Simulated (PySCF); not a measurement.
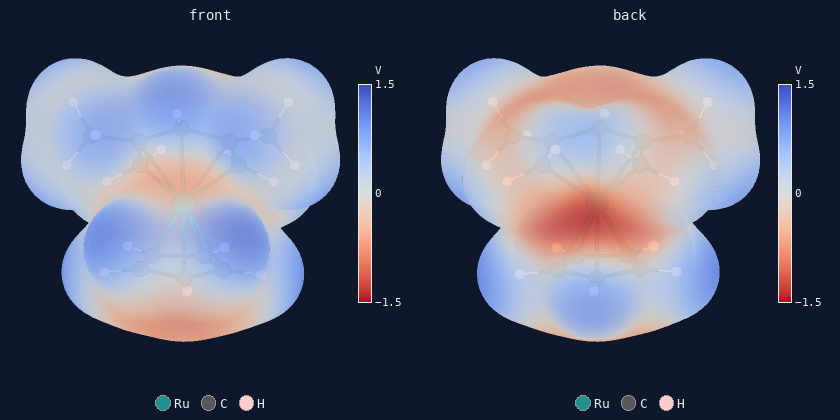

C₁₂H₁₆Ru (RuCp(dmpd)). The electrostatic potential painted on the density surface at 0.002 e/bohr³, seen from the front and from behind; the colour scale runs from red (negative) to blue (positive).

Geometry: PBE0-D3(BJ)/def2-SVP; core potentials replace the inner electrons of Ru.

Computed with PySCF, wB97X-D/def2-SVPD, SCF density, gas phase, scalar-relativistic core potentials on the heavy atoms.

```xyz
29

Ru   -0.3065    0.2025    0.3296
C    -1.2379   -0.5323    2.1666
C    -1.2516    0.9003    2.1451
C     0.1168    1.3316    2.1466
C     0.9541    0.1786    2.1826
C     0.1163   -0.9731    2.1948
H    -2.1177   -1.1745    2.1710
H    -2.1319    1.5390    2.1730
H     0.4565    2.3666    2.1403
H     2.0432    0.1792    2.1960
H     0.4511   -2.0093    2.2170
C    -1.7848   -0.4729   -1.0593
C    -0.5556   -1.1714   -1.2938
C    -0.4848   -2.6699   -1.1742
C     0.6630   -0.4516   -1.5011
C     0.8492    0.9536   -1.3083
C     2.2563    1.4758   -1.2008
C    -0.2735    1.8128   -1.0750
H    -2.6028   -1.0972   -0.6805
H    -0.7278   -3.1409   -2.1415
H     0.5124   -3.0166   -0.8655
H    -1.2203   -3.0329   -0.4418
H     1.5747   -1.0549   -1.5653
H     2.5859    1.8857   -2.1703
H     2.9689    0.6940   -0.8994
H     2.3080    2.2936   -0.4674
H    -0.0181    2.8132   -0.7059
H    -2.1296    0.3108   -1.7350
H    -1.1328    1.8180   -1.7468
```

Which sites attract a positive test charge, and which a negative one?

A positive charge is drawn to the negative regions and a negative charge to the positive ones. The most negative region (about −1.2 V) lies over Ru1 and C12, the most positive (about +1.0 V) over H7, H9, H10 and H11.

How polar is the molecule by this calculation?

Its dipole moment is 1.29 D.

Timing: the TDDFT wB97X-D/def2-SVPD run behind this (29 atoms in its input) needed 2.8 min (wall time) on 2 threads of Intel Xeon Platinum 8581C, with a peak memory of 3.7 GiB. The host was shared with other jobs.
